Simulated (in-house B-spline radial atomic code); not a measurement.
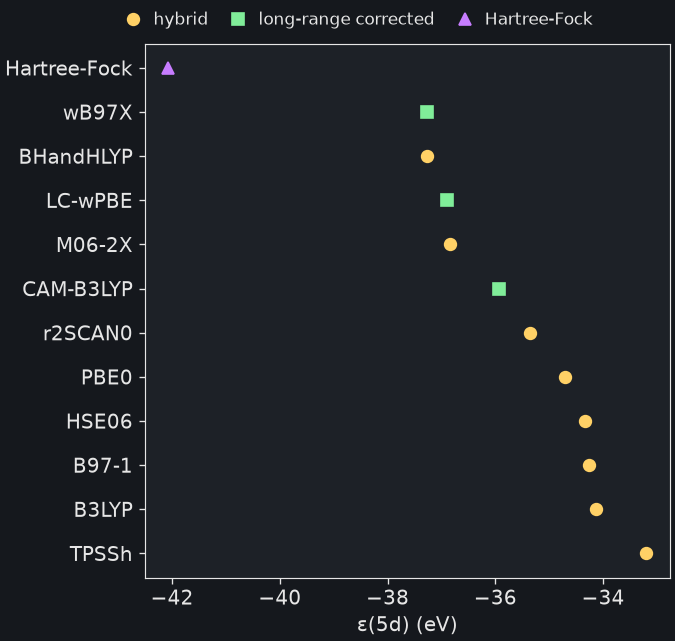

The At⁻ ion in the configuration [Rn]. All runs are scalar-relativistic, spin-polarised and spherical, computed with an in-house B-spline radial code (spin-free X2C). Hartree-Fock is the average over the configuration. The plot shows the eigenvalue (eV) of the 5d orbital by 12 methods.

**Rank the methods.**

The deepest is Hartree-Fock (−42.1) and the shallowest TPSSh (−33.2), a spread of 8.87 eV. In order (eV): Hartree-Fock (−42.1), wB97X (−37.3), BHandHLYP (−37.3), LC-wPBE (−36.9), M06-2X (−36.8), CAM-B3LYP (−35.9), r2SCAN0 (−35.3), PBE0 (−34.7), HSE06 (−34.3), B97-1 (−34.3), B3LYP (−34.1), TPSSh (−33.2).

Run times: 12 timed runs behind this took 1.2 to 10 s of wall time each (median 1.6 s), on one thread (processor not recorded).
